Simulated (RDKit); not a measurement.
**One shape, several levels: C2H5NS2 (SMILES NC(=S)CS)**

We compute a comparison of 3 runs (MMFF94, UFF, extended Hückel) of C2H5NS2. Input form: a Python script.

The calculation is run with RDKit 2026.09.1.

1 further run of the same task is left out (set aside as unsound or not needed).

**1. The system as given**

C2H5NS2: 10 atoms, total charge 0, spin state singlet. As SMILES, `NC(=S)CS`. The coordinates come from a GFN2-xTB relaxation. This is one conformer, not always the lowest.

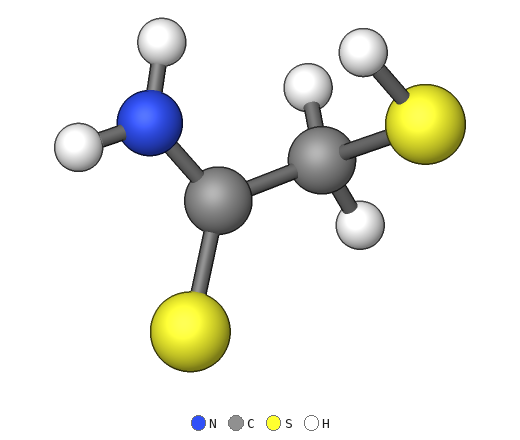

Viewed from a chosen angle; nitrogen blue, carbon grey, sulfur yellow, hydrogen white.

**2. The energy at MMFF94 (run 1)**

mol.sdf

```

     RDKit          3D

 10  9  0  0  0  0  0  0  0  0999 V2000
    1.1419    0.2202    0.8018 N   0  0  0  0  0  0  0  0  0  0  0  0
    0.2765   -0.6761    0.2934 C   0  0  0  0  0  0  0  0  0  0  0  0
    0.6604   -2.2613    0.1741 S   0  0  0  0  0  0  0  0  0  0  0  0
   -1.0308   -0.1359   -0.1830 C   0  0  0  0  0  0  0  0  0  0  0  0
   -0.8684    0.6216   -1.8511 S   0  0  0  0  0  0  0  0  0  0  0  0
    0.8819    1.1770    0.9748 H   0  0  0  0  0  0  0  0  0  0  0  0
    2.0287   -0.1112    1.1434 H   0  0  0  0  0  0  0  0  0  0  0  0
   -1.7504   -0.9411   -0.3158 H   0  0  0  0  0  0  0  0  0  0  0  0
   -1.4347    0.6214    0.4920 H   0  0  0  0  0  0  0  0  0  0  0  0
    0.0949    1.4854   -1.5297 H   0  0  0  0  0  0  0  0  0  0  0  0
  2  1  1  0
  3  2  2  0
  4  2  1  0
  5  4  1  0
  6  1  1  0
  7  1  1  0
  8  4  1  0
  9  4  1  0
 10  5  1  0
M  END
$$$$
```

job.py

```python
# MMFF94 energy with RDKit
import json
import numpy as np
from rdkit import Chem
from rdkit.Chem import AllChem

m = Chem.MolFromMolFile("mol.sdf", removeHs=False)
symbols = [a.GetSymbol() for a in m.GetAtoms()]
start = m.GetConformer().GetPositions().copy()

props = AllChem.MMFFGetMoleculeProperties(m, mmffVariant="MMFF94")
ff = AllChem.MMFFGetMoleculeForceField(m, props)
e = ff.CalcEnergy()
g = np.array(ff.CalcGrad()).reshape(-1, 3)
print(f"MMFF94 energy {e:.5f} kcal/mol, gradient norm {np.linalg.norm(g):.4f} kcal/mol/angstrom")
print("atom  type  charge   gradient")
for i, a in enumerate(symbols):
    print(f"{a:<2}{i + 1:<3} {props.GetMMFFAtomType(i):4d} {props.GetMMFFPartialCharge(i):8.4f}  " + " ".join(f"{c:9.4f}" for c in g[i]))
names = ["Bond", "Angle", "StretchBend", "Oop", "Torsion", "VdW", "Ele"]
terms = []
for name in names:
    for other in names:
        getattr(props, f"SetMMFF{other}Term")(other == name)
    terms.append(AllChem.MMFFGetMoleculeForceField(m, props).CalcEnergy())
    print(f"{name:<12} {terms[-1]:11.5f} kcal/mol")
json.dump(dict(symbols=symbols, start=start.tolist(), energy=e, gradient=g.tolist(), charges_other=[props.GetMMFFPartialCharge(i) for i in range(len(symbols))], atom_types=[str(props.GetMMFFAtomType(i)) for i in range(len(symbols))], energy_term_names=names, energy_terms=terms), open("results.json", "w"))
```

Started as:

```
$ python job.py
```

The log of the run:

```text
MMFF94 energy 10.89283 kcal/mol, gradient norm 41.8498 kcal/mol/angstrom
atom  type  charge   gradient
N 1     10  -0.8000    -5.3107   -4.8656   -4.4021
C 2      3   0.3790    10.6997  -10.1589    8.1862
S 3     16  -0.3800   -10.6843   22.6599   -1.1937
C 4      1   0.2910    13.1571   -3.8781   17.8207
S 5     15  -0.4100    -0.6470    2.8033   -5.8398
H 6     28   0.3700    -1.9332   -6.5126   -1.6911
H 7     28   0.3700    -7.2579    0.5503   -3.5570
H 8      5   0.0000     6.5320    1.1867   -5.5730
H 9      5   0.0000    -1.1651    0.7182   -2.8351
H 10    71   0.1800    -3.3906   -2.5033   -0.9151
Bond             0.88313 kcal/mol
Angle            1.63732 kcal/mol
StretchBend     -0.13062 kcal/mol
Oop             -0.06290 kcal/mol
Torsion          3.31371 kcal/mol
VdW              3.89654 kcal/mol
Ele              1.35565 kcal/mol
```

Wall time 0.18 s (1 thread of Intel Xeon Platinum 8488C (Sapphire Rapids), shared host).

**3. The energy at UFF (run 2)**

mol.xyz

```xyz
10

N      1.141860     0.220160     0.801760
C      0.276530    -0.676070     0.293420
S      0.660400    -2.261290     0.174120
C     -1.030850    -0.135920    -0.182960
S     -0.868360     0.621570    -1.851120
H      0.881900     1.177020     0.974820
H      2.028730    -0.111160     1.143450
H     -1.750400    -0.941080    -0.315790
H     -1.434740     0.621410     0.491990
H      0.094930     1.485360    -1.529690
```

job.py

```python
import json
import numpy as np
from rdkit import Chem
from rdkit.Chem import AllChem
from rdkit.Chem import rdDetermineBonds

m = Chem.MolFromXYZFile("mol.xyz")
rdDetermineBonds.DetermineBonds(m, charge=0)
print("perceived SMILES:", Chem.MolToSmiles(Chem.RemoveHs(m)))
symbols = [a.GetSymbol() for a in m.GetAtoms()]
start = m.GetConformer().GetPositions().copy()

ff = AllChem.UFFGetMoleculeForceField(m)
e = ff.CalcEnergy()
g = np.array(ff.CalcGrad()).reshape(-1, 3)
print(f"UFF energy {e:.5f} kcal/mol, gradient norm {np.linalg.norm(g):.4f} kcal/mol/angstrom")
json.dump(dict(symbols=symbols, start=start.tolist(), energy=e, gradient=g.tolist()), open("results.json", "w"))
```

Started as:

```
$ python job.py
```

The log of the run:

```text
perceived SMILES: NC(=S)CS
UFF energy 11.27580 kcal/mol, gradient norm 133.4072 kcal/mol/angstrom
```

It took 0.16 s on 1 thread of Intel Xeon Platinum 8488C (Sapphire Rapids), shared host.

**4. The charge distribution at extended Hückel (run 3)**

mol.xyz is that of step 3.

job.py

```python
import json
import numpy as np
from rdkit import Chem
from rdkit.Chem import AllChem
from rdkit.Chem import rdDetermineBonds
from rdkit.Chem import rdEHTTools

molecule = Chem.MolFromXYZFile("mol.xyz")
symbols = [a.GetSymbol() for a in molecule.GetAtoms()]
start = molecule.GetConformer().GetPositions().copy()

ok, res = rdEHTTools.RunMol(molecule, keepOverlapAndHamiltonianMatrices=True)
if not ok:
    raise RuntimeError("the extended Hueckel run failed")
eps = np.array(res.GetOrbitalEnergies())
nel = res.numElectrons
homo = (nel + 1) // 2 - 1
print(f"{res.numOrbitals} orbitals, {nel} valence electrons, sum of one-electron energies {res.totalEnergy:.4f} eV")
for i in range(max(0, homo - 5), min(len(eps), homo + 6)):
    print(f"{i + 1:4d} {eps[i]:10.4f} eV", "(HOMO)" if i == homo else "(LUMO)" if i == homo + 1 else "")
q = np.array(res.GetAtomicCharges())
print("Mulliken charges:", " ".join(f"{a}{i + 1}={c:+.3f}" for i, (a, c) in enumerate(zip(symbols, q))))
op = res.GetReducedOverlapPopulationMatrix()
pairs = [(k, i, op[i * (i + 1) // 2 + k]) for i in range(len(symbols)) for k in range(i) if abs(op[i * (i + 1) // 2 + k]) > 0.1]
print("reduced overlap populations above 0.1")
for k, i, p in pairs:
    print(f"  {symbols[k]}{k + 1}-{symbols[i]}{i + 1} {p:7.3f}")
json.dump(dict(symbols=symbols, start=start.tolist(), energy=res.totalEnergy * 23.060548, homo=eps[homo], lumo=eps[homo + 1] if homo + 1 < len(eps) else None, orbital_energies=eps.round(4).tolist(), charges_mulliken=q.tolist(), bond_orders=[[k + 1, i + 1, round(p, 4)] for k, i, p in pairs], nel=nel), open("results.json", "w"))
```

Started as:

```
$ python job.py
```

The log of the run:

```text
25 orbitals, 30 valence electrons, sum of one-electron energies -501.0566 eV
  10   -13.9869 eV
  11   -12.7737 eV
  12   -12.2655 eV
  13   -11.5500 eV
  14   -10.8313 eV
  15   -10.4796 eV (HOMO)
  16    -7.8634 eV (LUMO)
  17    -1.0075 eV
  18     2.6244 eV
  19     3.9511 eV
  20     5.4007 eV
Mulliken charges: N1=-0.433 C2=+0.331 S3=-0.398 C4=-0.068 S5=+0.129 H6=+0.221 H7=+0.219 H8=+0.020 H9=+0.018 H10=-0.038
reduced overlap populations above 0.1
  N1-C2   0.898
  C2-S3   1.056
  C2-C4   0.833
  C4-S5   0.613
  N1-H6   0.732
  N1-H7   0.732
  C4-H8   0.800
  C4-H9   0.791
  S5-H10   0.731
```

It took 0.18 s on 1 thread of Intel Xeon Platinum 8488C (Sapphire Rapids), shared host.

Atomic charges (e):

| atom | Mulliken |
| --- | --- |
| N1 | -0.433 |
| C2 | +0.331 |
| S3 | -0.398 |
| C4 | -0.068 |
| S5 | +0.129 |
| H6 | +0.221 |
| H7 | +0.219 |
| H8 | +0.020 |
| H9 | +0.018 |
| H10 | -0.038 |

**5. Overview of the runs**

| run | level | task | energy (Eh) | largest force (eV/Å) | wall time |
| --- | --- | --- | --- | --- | --- |
| 1 | MMFF94 | energy | 0.017359 | 1.088 | 0.18 s |
| 2 | UFF | energy | 0.017969 | 3.472 | 0.16 s |
| 3 | extended Hückel | properties | -18.413489 | – | 0.18 s |

**6. Results**

| quantity | value |
| --- | --- |
| run 3: sum of orbital energies | -18.41349 Eh |
| run 3: HOMO energy | -10.48 eV |
| run 3: LUMO energy | -7.86 eV |
| run 3: HOMO–LUMO gap | 2.62 eV |

Force-field and semi-empirical energies have zeros of their own, so their totals don't compare. All runs together took 0.52 s, the longest 0.18 s.
